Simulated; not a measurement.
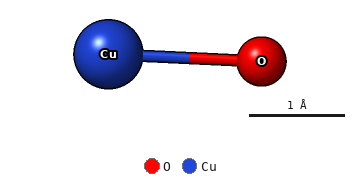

The structure as given in the input (ball-and-stick view, seen at an oblique angle). Sticks mark near contacts.

## CuO (charge +1): geometry relaxation

System: CuO, charge +1, multiplicity 3.
Method: UKS PBE-D4/def2-SVP.

The geometry comes from this level: GFN2-xTB.

**Output**
```
The last accepted step is kept in [file] (removed where the run ends without a failure and the disk answers)
Engine: dft, aarch64-unknown-linux-gnu
Functional definition: PBE
  parameter kappa = 0.804
  parameter beta = 0.06672455060314922
  exchange = pbe_x(kappa = kappa, mu = beta*pi^2/3)
  correlation = pbe_c(beta = beta)
527 factors; their error is unknown
mean field evaluation 1: about -46641.6474 eV, gradient 7.1e1 eV
mean field evaluation 2: about -46014.8244 eV, gradient 2.1e2 eV
mean field evaluation 4: about -46650.9552 eV, gradient 4.9e1 eV
mean field evaluation 8: about -46658.3834 eV, gradient 1.3e1 eV
mean field evaluation 16: about -46658.8378 eV, gradient 2.8e-3 eV
mean field evaluation 32: about -46658.3870 eV, gradient 1.0e0 eV
mean field -46658.83781544 eV, -1714.6806632212 hartree, gradient 1.3e-5 eV, S^2 2.007668; 5 other end points of the search recorded, 0 dependent functions left out
the calculation of the forces begins
reference -46658.83789472 eV, -1714.6806661348 hartree; 19, 17 occupied and 26, 28 virtual orbitals, 527 factors
relax step   1: F+E_penalty+E_count = -46658.85244086 eV  Δ(F+E_penalty+E_count) = +0.000e0 eV  max|allowed force component| = 4.221e0 eV/Å  Δτ_max = 0.0000 Å  (108 SCF iters, accepted)
these checks for a lower state are left out or cut short: starts, cluster_reference, orbital_swaps, neighbouring_geometries, increment
527 factors; their error is unknown
mean field -46659.01054717 eV, -1714.6870109952 hartree, gradient 1.2e-5 eV, S^2 2.008009; 0 other end points of the search recorded, 0 dependent functions left out
the calculation of the forces begins
reference -46659.01062467 eV, -1714.6870138433 hartree; 19, 17 occupied and 26, 28 virtual orbitals, 527 factors
relax step   2: F+E_penalty+E_count = -46659.02507344 eV  Δ(F+E_penalty+E_count) = -1.726e-1 eV  max|allowed force component| = 2.567e0 eV/Å  Δτ_max = 0.0257 Å  (35 SCF iters, accepted)
these checks for a lower state are left out or cut short: starts, cluster_reference, orbital_swaps, neighbouring_geometries, increment
527 factors; their error is unknown
mean field -46659.14386115 eV, -1714.6919101938 hartree, gradient 2.7e-5 eV, S^2 2.008616; 0 other end points of the search recorded, 0 dependent functions left out
the calculation of the forces begins
reference -46659.14393873 eV, -1714.6919130446 hartree; 19, 17 occupied and 26, 28 virtual orbitals, 527 factors
relax step   3: F+E_penalty+E_count = -46659.15825007 eV  Δ(F+E_penalty+E_count) = -1.332e-1 eV  max|allowed force component| = 6.239e-1 eV/Å  Δτ_max = 0.0438 Å  (37 SCF iters, accepted)
these checks for a lower state are left out or cut short: starts, cluster_reference, orbital_swaps, neighbouring_geometries, increment
527 factors; their error is unknown
mean field evaluation 64: about -46659.1559 eV, gradient 7.3e-4 eV
mean field -46659.15593542 eV, -1714.6923539149 hartree, gradient 2.4e-5 eV, S^2 2.008907; 0 other end points of the search recorded, 0 dependent functions left out
the calculation of the forces begins
reference -46659.15601409 eV, -1714.6923568059 hartree; 19, 17 occupied and 26, 28 virtual orbitals, 527 factors
relax step   4: F+E_penalty+E_count = -46659.17027829 eV  Δ(F+E_penalty+E_count) = -1.203e-2 eV  max|allowed force component| = 4.675e-3 eV/Å  Δτ_max = 0.0198 Å  (38 SCF iters, accepted)
527 factors; their error is unknown
mean field evaluation 96: about -46658.5428 eV, gradient 5.1e-6 eV
mean field evaluation 128: about -46652.7415 eV, gradient 9.5e0 eV
```

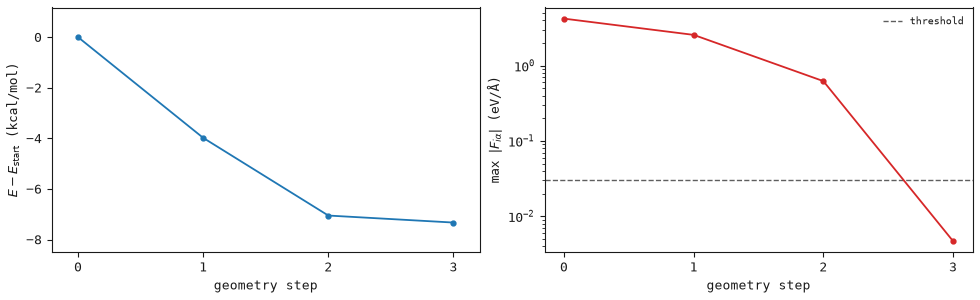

Progress of the relaxation, step by step (the first geometry is step 0 here and step 1 in the log).

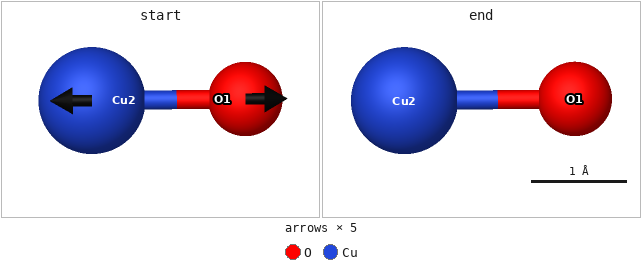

Before (left) and after (right) the relaxation, at one scale (ball-and-stick view, seen at a tilt). The black arrows give the displacements, magnified 5 times. After 3 geometry steps the energy has fallen by 7.33 kcal/mol. Largest force component: 4.2 eV/Å at the start, 0.0047 eV/Å at the end. The largest moves after the best rigid fit, 0.089 Å, are those of O1 and Cu2. Largest moves by element: O 0.089 Å, Cu 0.089 Å. Among the contacts that change: O1–Cu2 1.615 → 1.794 Å. (Atoms are counted from 1 in the order of the input.)

```
mean field -46659.15593542 eV, -1714.6923539149 hartree, gradient 2.7e-5 eV, S^2 2.008907; 9 other end points of the search recorded, 0 dependent functions left out
the calculation of the forces begins
reference -46659.15601409 eV, -1714.6923568059 hartree; 19, 17 occupied and 26, 28 virtual orbitals, 527 factors
Total energy: -46659.17035696 eV, -1714.6928838966 hartree
Atom 0 at    -0.000000    -0.000000    -0.089401 Å, force     0.000000     0.000000    -0.004675 eV/Å
Atom 1 at     0.000000     0.000000     1.704481 Å, force    -0.000000    -0.000000     0.004675 eV/Å
Dipole moment:     0.000000     0.000000     0.595246 e Å
```

**Trajectory as extended XYZ (Å, eV, eV/Å), 4 frames, from step=1 to step=4**
```
2
Properties=species:S:1:pos:R:3:forces:R:3 step=1 energy=-46658.85244
O     0.0000    0.0000    0.0000    0.0000   0.0000  -4.2209
Cu    0.0000    0.0000    1.6151    0.0000   0.0000   4.2209
2
Properties=species:S:1:pos:R:3:forces:R:3 step=2 energy=-46659.02507
O     0.0000    0.0000   -0.0257    0.0000   0.0000  -2.5669
Cu    0.0000    0.0000    1.6408    0.0000   0.0000   2.5669
2
Properties=species:S:1:pos:R:3:forces:R:3 step=3 energy=-46659.15825
O     0.0000    0.0000   -0.0696    0.0000   0.0000  -0.6239
Cu    0.0000    0.0000    1.6846    0.0000   0.0000   0.6239
2
Properties=species:S:1:pos:R:3:forces:R:3 step=4 energy=-46659.17028
O     0.0000    0.0000   -0.0894    0.0000   0.0000  -0.0047
Cu    0.0000    0.0000    1.7045    0.0000   0.0000   0.0047
```

The run was set up as follows.

**Input**
```yaml
crystal:
  periodic: [false, false, false]
  atoms:
    - { symbol: O, position_ang: [0.0, 0.0, 0.0] }
    - { symbol: Cu, position_ang: [0.0, 0.0, 1.61508] }
magnetization:
  spin_polarized: true
  initial_magnetization: 2
total_charge: 1
basis:
  gaussian: { orbitals: def2-SVP }
hamiltonian:
  xc: pbe
  dispersion: d4
relax:
  f_tol: 0.03
  max_steps: 200
```

Launch command:
```bash
dft run input.yaml --threads 2 --pin off --max-ram 5120MiB --backend cpu --events-out ev --progress --plain --runs-dir out
```

**Results in brief**

| quantity | value |
| --- | --- |
| outcome | converged |
| total energy | −46659.1704 eV |
| mean-field energy | −46659.1560 eV |
| ⟨S²⟩ | 2.009 |
| SCF solution under orbital rotations | stable |
| largest force (length of the vector) at the end | 0.005 eV/Å |
| hardware | 2 threads of Arm Neoverse N1, 24 GiB of memory available, shared host |
| wall time | 14 s (CPU time 27 s) |
| peak memory | 0.11 GiB |
